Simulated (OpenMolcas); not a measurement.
# SiN2H5 (SMILES N[SiH]N): a chain of runs, part 3 of 4

OpenMolcas 26.06. Earlier steps stand in the parts before.

## Step 5: An energy scan at SC-NEVPT2(3,3)/ANO-RCC-VDZP (DKH2, RICD fitting, pt2 variant SC-NEVPT2) (run 4)

The input, step4.inp:

```
* H5N2Si NEVPT2
>>> COPY $CurrDir/step2.RasOrb $Project.RasOrb
>>> ForEach K in (1, 2, 3, 4, 5, 6, 7, 8, 9)

&gateway
  coord
  $CurrDir/point$K.xyz
  basis
  ANO-RCC-VDZP
  group
  NoSym
  ricd

&seward

&rasscf
  fileorb
  $Project.RasOrb
  spin
  2
  nactel
  3 0 0
  inactive
  15
  ras2
  3
  orblisting
  Nothing

&caspt2
  sc-nevpt2
  frozen
  7
>>> EndDo
```

On the command line:

```console
$ export MOLCAS_MEM=1860
$ pymolcas step4.inp > step4.log
```

Log:

```text
--- Start Module: gateway ---

                                              &GATEWAY

                       available to each process: 1.9 GB of memory, 1 thread

++    Symmetry information:
      ---------------------

                    Character Table for C1

                             E
                    a        1  x, y, xy, Rz, z, xz, Ry, yz, Rx, I
--

++    Basis set information:
      ----------------------

      Basis set label: N.ANO-RCC...3S2P1D.

      Electronic valence basis set:
      ------------------
      Associated Effective Charge   7.000000 au
      Associated Actual Charge      7.000000 au
      Nuclear Model: Point charge

      Shell  nPrim  nBasis  Cartesian Spherical Contaminant
         s      14       3        X
         p       9       2        X
         d       4       1                 X

      Basis set label: SI.ANO-RCC...4S3P1D.

      Electronic valence basis set:
      ------------------
      Associated Effective Charge  14.000000 au
      Associated Actual Charge     14.000000 au
      Nuclear Model: Point charge

      Shell  nPrim  nBasis  Cartesian Spherical Contaminant
         s      17       4        X
         p      12       3        X
         d       5       1                 X

      Basis set label: N.ANO-RCC...3S2P1D.

      Electronic valence basis set:
      ------------------
      Associated Effective Charge   7.000000 au
      Associated Actual Charge      7.000000 au
      Nuclear Model: Point charge

      Shell  nPrim  nBasis  Cartesian Spherical Contaminant
         s      14       3        X
         p       9       2        X
         d       4       1                 X

      Basis set label: H.ANO-RCC...2S1P.

      Electronic valence basis set:
      ------------------
      Associated Effective Charge   1.000000 au
      Associated Actual Charge      1.000000 au
      Nuclear Model: Point charge

      Shell  nPrim  nBasis  Cartesian Spherical Contaminant
         s       8       2        X
         p       4       1        X
--

++    Molecular structure info:
      -------------------------

                    ************************************************
                    **** Cartesian Coordinates / bohr, angstrom ****
                    ************************************************

     Center  Label                x              y              z                     x              y              z
        1      N1              -1.905139       1.321699      -1.211118             -1.008156       0.699413      -0.640896
        2      SI2              1.032818       1.241953       0.144950              0.546544       0.657213       0.076704
        3      N3               1.527549      -1.843025       1.044081              0.808344      -0.975287       0.552504
[... 4 lines of this table left out ...]
        8      H8               2.811429      -2.235899       2.394102              1.487744      -1.183187       1.266904

                    ***************************************
                    *    InterNuclear Distances / bohr    *
                    ***************************************

               1 N1            2 SI2           3 N3            4 H4            5 H5            6 H6
    1 N1       0.000000
    2 SI2      3.236800        0.000000
    3 N3       5.185050        3.251197        0.000000
    4 H4       1.905345        4.547117        5.623391        0.000000
    5 H5       1.898523        4.535031        6.937451        3.167600        0.000000
    6 H6       4.958380        2.558689        4.585023        5.900033        6.051383        0.000000
    7 H7       5.728917        4.518963        1.904716        6.054684        7.395930        6.341479
    8 H8       6.920991        4.507504        1.904010        7.328483        8.648096        5.012067

               7 H7            8 H8
    7 H7       0.000000
    8 H8       3.147743        0.000000

                    *******************************************
                    *    InterNuclear Distances / angstrom    *
                    *******************************************

               1 N1            2 SI2           3 N3            4 H4            5 H5            6 H6
    1 N1       0.000000
    2 SI2      1.712841        0.000000
    3 N3       2.743810        1.720460        0.000000
    4 H4       1.008265        2.406231        2.975770        0.000000
    5 H5       1.004655        2.399835        3.671141        1.676222        0.000000
    6 H6       2.623862        1.354000        2.426290        3.122163        3.202254        0.000000
    7 H7       3.031612        2.391332        1.007932        3.204001        3.913757        3.355766
    8 H8       3.662431        2.385268        1.007558        3.878066        4.576375        2.652272

               7 H7            8 H8
    7 H7       0.000000
    8 H8       1.665714        0.000000

                    **************************************
                    *    Valence Bond Angles / degree    *
                    **************************************
                          Atom centers                 Phi
                      4 H4       1 N1       5 H5       112.76
                      7 H7       3 N3       8 H8       111.47
--

            Nuclear Potential Energy            111.72715267 au

--- Stop Module: gateway /rc=_RC_ALL_IS_WELL_ ---
--- Module gateway spent 1 second ---

--- Start Module: seward ---

                                              &SEWARD

                       available to each process: 1.9 GB of memory, 1 thread

[... 121 lines left out ...]
                                         RASSCF iterations: Energy and convergence statistics
[... 22 lines left out ...]
      conf/sym  111     Coeff  Weight
[... 24 lines left out ...]
      Final state energy(ies):
[... 101 lines left out ...]
      Spin density orbitals for root   1 are written to the SPDORB.1 file
[... 93 lines left out ...]
      Reference energy:        -401.4724985479
[... 16 lines left out ...]
      Total energy:            -401.9034022811
[... 295 lines left out ...]
      Convergence after 13 iterations
[... 16 lines left out ...]
      Natural orbitals and occupation numbers for root  1
[... 23 lines left out ...]
::    RASSCF root number  1 Total energy:   -401.48246507
[... 110 lines left out ...]
 ###    WARNING: User changed nr of frozen orbitals.                         ###
[... 84 lines left out ...]
      Total energy:            -401.9137393560
[... 15 lines left out ...]
      Reference weight:           0.87821
[... 301 lines left out ...]
      Note: transformation to natural orbitals
[... 12 lines left out ...]
      *                                                    Final results                                                     *
[... 20 lines left out ...]
      Von Neumann Entropy (Root   1) =  0.59852
[... 155 lines left out ...]
      Imaginary shift                            0.00
[... 40 lines left out ...]
      Reference weight:           0.87694
[... 27 lines left out ...]
::    SC-NEVPT2 Root  1     Total energy:   -401.90896734
[... 290 lines left out ...]
      printout of CI-coefficients larger than  0.05 for root  1
[... 14 lines left out ...]
++    Final optimization conditions:
[... 46 lines left out ...]
      Dipole Moment (debye):
[... 145 lines left out ...]
 Compute H0 matrices for state    1
[... 29 lines left out ...]
  FINAL SC-NEVPT2 RESULT:
[... 222 lines left out ...]
      Nuclear repulsion energy =  108.91681692
[... 89 lines left out ...]
      energy=    -401.433276
[... 19 lines left out ...]
      RASSCF energy for state  1                   -401.43327599
[... 111 lines left out ...]
      Natural orbitals for root   1 are written to the RASORB.1 file
[... 92 lines left out ...]
  FINAL PC-NEVPT2 RESULT:
[... 15 lines left out ...]
      Reference energy:        -401.4332759894
[... 288 lines left out ...]
                                         RASSCF iterations: Energy and convergence statistics
[... 22 lines left out ...]
      conf/sym  111     Coeff  Weight
[... 26 lines left out ...]
      Final state energy(ies):
[... 101 lines left out ...]
      Spin density orbitals for root   1 are written to the SPDORB.1 file
[... 93 lines left out ...]
      Reference energy:        -401.4107114819
[... 16 lines left out ...]
      Total energy:            -401.8432641037
[... 295 lines left out ...]
      Convergence after 16 iterations
[... 17 lines left out ...]
      Natural orbitals and occupation numbers for root  1
[... 23 lines left out ...]
::    RASSCF root number  1 Total energy:   -401.40627805
[... 111 lines left out ...]
 ###    WARNING: User changed nr of frozen orbitals.                         ###
[... 84 lines left out ...]
      Total energy:            -401.8357930372
[... 15 lines left out ...]
      Reference weight:           0.87562
[... 301 lines left out ...]
      Note: transformation to natural orbitals
[... 12 lines left out ...]
      *                                                    Final results                                                     *
[... 20 lines left out ...]
      Von Neumann Entropy (Root   1) =  0.74955
[... 156 lines left out ...]
      Imaginary shift                            0.00
[... 40 lines left out ...]
      Reference weight:           0.87641
[... 27 lines left out ...]
::    SC-NEVPT2 Root  1     Total energy:   -401.83554961
[... 292 lines left out ...]
      printout of CI-coefficients larger than  0.05 for root  1
[... 12 lines left out ...]
++    Final optimization conditions:
[... 46 lines left out ...]
      Dipole Moment (debye):
[... 11 lines left out ...]
      Mulliken spin population analysis for root number:  1
      ---------------------------------------------------

++    Molecular charges:
      ------------------

      Mulliken spin population per centre
      ---------------------------

                N1      SI2     N3      H4      H5      H6      H7      H8
      Total    0.0000 -0.0014  0.0001 -0.0001 -0.0000  1.0021  0.0000 -0.0007

      Total electronic spin=    1.000000
--

      LoProp population analysis for root number:  1
      -----------------------------------------------

++    LoProp analysis:
      ----------------

++    Static properties:
      ------------------

      LoProp Charges per center

                   N1       SI2      N3       H4       H5       H6       H7       H8
      Nuclear      7.0000  14.0000   7.0000   1.0000   1.0000   1.0000   1.0000   1.0000
      Electronic  -7.7447 -13.3958  -7.7527  -0.7811  -0.7697  -1.0005  -0.7825  -0.7731

      Total       -0.7447   0.6042  -0.7527   0.2189   0.2303  -0.0005   0.2175   0.2269
--

      Natural Bond Order analysis for root number:  1

++    Natural Bond Order analysis
      ---------------------------
      Based on LoProp computed density
      -------------------------------------------------------------------------------------
      Atom A       Atom B       Bond Order
        N1           SI2            0.788
      -------------------------------------------------------------------------------------
      NBO located      1.576 electrons involved in    1 bonds.
      NBO located      0.995 non-bonded electrons on atom N1
      NBO located      1.007 non-bonded electrons on atom SI2
      NBO located      0.994 non-bonded electrons on atom SI2
      NBO located      1.000 non-bonded electrons on atom SI2
      NBO located      0.999 non-bonded electrons on atom SI2
      NBO located      0.998 non-bonded electrons on atom SI2
      NBO located      1.003 non-bonded electrons on atom N3
      NBO located      0.970 non-bonded electrons on atom N3
      The remaining    9.229 electrons are to be considered as diffuse
--

--

      Average orbitals are written to the RASORB file
      Natural orbitals for root   1 are written to the RASORB.1 file
      Spin density orbitals for root   1 are written to the SPDORB.1 file

--- Stop Module: rasscf /rc=_RC_ALL_IS_WELL_ ---
--- Module rasscf spent 2 seconds ---

--- Start Module: caspt2 ---

                                              &CASPT2

                       available to each process: 1.9 GB of memory, 1 thread

 ###############################################################################
 ###    WARNING: User changed nr of frozen orbitals.                         ###
 ###############################################################################

++    Wave function specifications:
      -----------------------------

      Number of closed shell electrons          16
      Number of electrons in active shells       3
      Max number of holes in RAS1 space          0
      Max number of electrons in RAS3 space      0
      Number of inactive orbitals                8
      Number of active orbitals                  3
      Number of secondary orbitals              53
      Spin quantum number                      0.5
      State symmetry                             1
      Number of CSFs                             8
      Number of CASSCF root(s) available         1
      NEVPT2 state passed to geometry opt.       1
      A file JOBMIX will be created
      This is a CASSCF or RASSCF reference function
--

++    Orbital specifications:
      -----------------------

      Symmetry species                           1
                                                 a
      Frozen orbitals                            7
      Inactive orbitals                          8
      Active orbitals                            3
      Secondary orbitals                        53
      Deleted orbitals                           0
      Number of basis functions                 71
--

++    NEVPT2 specifications:
      ----------------------

      Type of calculation                        SS-NEVPT2
      Internal contraction for energies          partially and strongly contracted
                                                 (PC-NEVPT2 and SC-NEVPT2)
      Denominator threshold for SC-NEVPT2        1.00E-09
      Fock operator                              state-specific
      0th-order Hamiltonian                      DYALL
      IPEA shift                                 0.00
      Real shift                                 0.00
      Imaginary shift                            0.00
      The input orbitals will be transformed to quasi-canonical
--

--------------------------------------------------------------------------------
 Estimated memory requirements:
  POLY3 :                   250248
  RHS:                      369416
  SIGMA :                   387376
  PRPCTL:                        0
 Available workspace:    232486968

++ NEVPT2 computation for group   1

********************************************************************************
 Multi-State initialization phase begins for group   1
--------------------------------------------------------------------------------
********************************************************************************
 Compute H0 matrices for state    1
--------------------------------------------------------------------------------
--------------------------------------------------------------------------------
 H0 matrices have been computed.

********************************************************************************
  NEVPT2 EQUATION SOLUTION
--------------------------------------------------------------------------------

  Total nr of NEVPT2 parameters:
   Before reduction:      189991
   After  reduction:      183644

 Variance of |WF0>:       1.5159898616
-----------------------------------------------------------------------------------------------------------------------------

  FINAL PC-NEVPT2 RESULT:

      Reference energy:        -401.4079367296
      E2 (Non-variational):      -0.4276778067
      E2 (Variational):          -0.4276778067
      Total energy:            -401.8356145363
      Residual norm:              0.0000000000
      Reference weight:           0.87659

      Contributions to the PC-NEVPT2 correlation energy
      Active & Virtual Only:         -0.0078146138
      One Inactive Excited:          -0.0256285316
      Two Inactive Excited:          -0.3942346613

  FINAL SC-NEVPT2 RESULT:

      Reference energy:        -401.4079367296
      E2 (Non-variational):      -0.4276553208
      E2 (Variational):          -0.4276553208
      Total energy:            -401.8355920504
      Residual norm:              0.0000000000
      Reference weight:           0.87664

      Contributions to the SC-NEVPT2 correlation energy
      Active & Virtual only:         -0.0078135667
      One Inactive Excited:          -0.0256086233
      Two Inactive Excited:          -0.3942331308

   (Skip denominator check etc. with SC-NEVPT2 wavefunction)

   (Skipping property calculation,
    use PROP keyword to activate)
--

  Total SC-NEVPT2 energies:
::    SC-NEVPT2 Root  1     Total energy:   -401.83559205

  A NEW JOBIPH FILE NAMED 'JOBMIX' IS PREPARED.
********************************************************************************
--- Stop Module: caspt2 /rc=_RC_ALL_IS_WELL_ ---

>>> END FOREACH

.##################.
.# Happy landing! #.
.##################.

    Timing: Wall=64.10 User=56.83 System=5.86
```

Wall time 65 s (1 thread of Intel Xeon Platinum 8259CL at 2.50GHz (Skylake/Cascade Lake), shared host); peak memory 0.085 GiB.

The scan, from its lowest point:

```tsv
H6–Si2 (Å)	energy (kJ/mol)
1.354	25.9
1.504	0.0
1.655	11.3
1.880	57.3
2.181	126.4
2.557	183.8
3.008	203.6
3.610	204.1
4.513	204.0
```

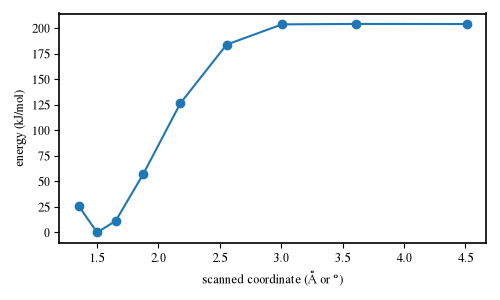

Energy along the scan.

[end of part 3 of 4]
